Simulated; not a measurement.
**Run report: AlNH$_{2}$ClF (charge −1), single-point calculation**

The run: single-point calculation of AlNH$_{2}$ClF, charge −1, multiplicity 2. Method and program: PBE/def2-TZVP, UKS.

The geometry was optimised with r2SCAN/def2-SVP.

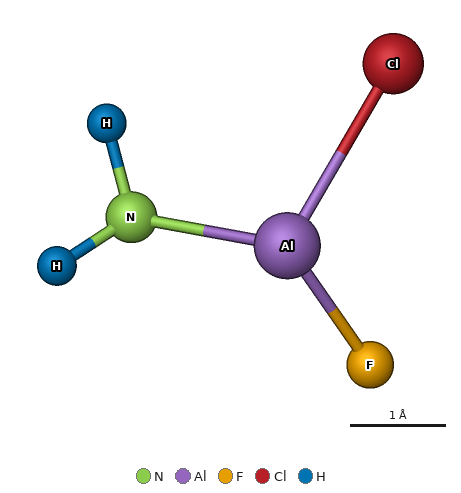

**Figure 1.** The input geometry (ball-and-stick view, seen on its broad side). Sticks mark near contacts. Bond lengths as drawn: Al–Cl 2.24 Å, Al–F 1.71 Å, Al–N 1.86 Å and H–N 1.02 Å.

The input:
```yaml
crystal:
  periodic: [false, false, false]
  atoms:
    - {symbol: "N", position_ang: [-0.247122, 0.964261, 0.175618]}
    - {symbol: Al, position_ang: [0.650801, -0.652061, -0.023737]}
    - {symbol: F, position_ang: [0.794788, -1.479612, 1.470305]}
    - {symbol: Cl, position_ang: [-0.714343, -1.853032, -1.337782]}
    - {symbol: H, position_ang: [0.355704, 1.774482, 0.327515]}
    - {symbol: H, position_ang: [-0.797727, 1.182062, -0.658019]}
basis:
  gaussian: {orbitals: def2-TZVP}
total_charge: -1
magnetization: {spin_polarized: true, initial_magnetization: 1}
hamiltonian: {xc: {name: PBE}}
```

Machine: 1 thread of Arm Neoverse V1, 112 GiB of memory available, shared host.

Launch command:
```bash
dft run molecule.yaml --threads 1 --pin off --max-ram 3480MiB --events-out events.jsonl --progress --plain --runs-dir runs
```

The program's output:
```
Functional definition: PBE
  name "PBE"
  parameter kappa = 0.804
  parameter beta = 0.06672455060314922
  exchange = pbe_x(kappa = kappa, mu = beta*pi^2/3)
  correlation = pbe_c(beta = beta)
914 factors; their error is unknown
mean field evaluation 1: about -23348.1876 eV, gradient 3.8e1 eV
mean field evaluation 2: about -23304.9495 eV, gradient 8.7e1 eV
mean field evaluation 4: about -23353.6714 eV, gradient 6.8e0 eV
mean field evaluation 8: about -23353.8469 eV, gradient 1.5e-1 eV
mean field evaluation 16: about -23353.8355 eV, gradient 3.9e-4 eV
mean field -23353.83546567 eV, -858.2376235652 hartree, gradient 4.1e-5 eV, S^2 0.751295; 0 other end points of the search recorded, 0 dependent functions left out
reference -23353.83550667 eV, -858.2376250718 hartree; 25, 24 occupied and 123, 124 virtual orbitals, 914 factors
Total energy: -23353.83550667 eV, -858.2376250718 hartree
```

Key numbers:

- outcome: converged
- total energy: −858.237625 hartree
- basis functions: 148
- ⟨S²⟩: 0.751
- SCF solution under orbital rotations: stable
- wall time: 6.6 s
- peak memory: 0.18 GiB
